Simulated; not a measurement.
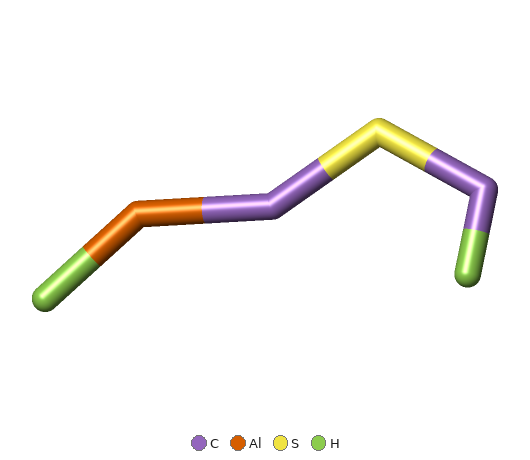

The species has charge −1 and is a spin singlet. The computed structure is the end point of a PBE0-D4/def2-TZVPD optimisation. No frequency run is at hand to confirm it as a minimum. Properties computed with RHF-CCSD(T), frozen core/def2-TZVPPD.

Question: Estimate the T1 diagnostic.

Answer: 0.031.

Run time: the CCSD(T)/def2-TZVPPD run behind this (6 atoms in its input) took 32 s of wall time on 2 threads of Intel Xeon 6975P-C. The host was shared, and the program was a development build.
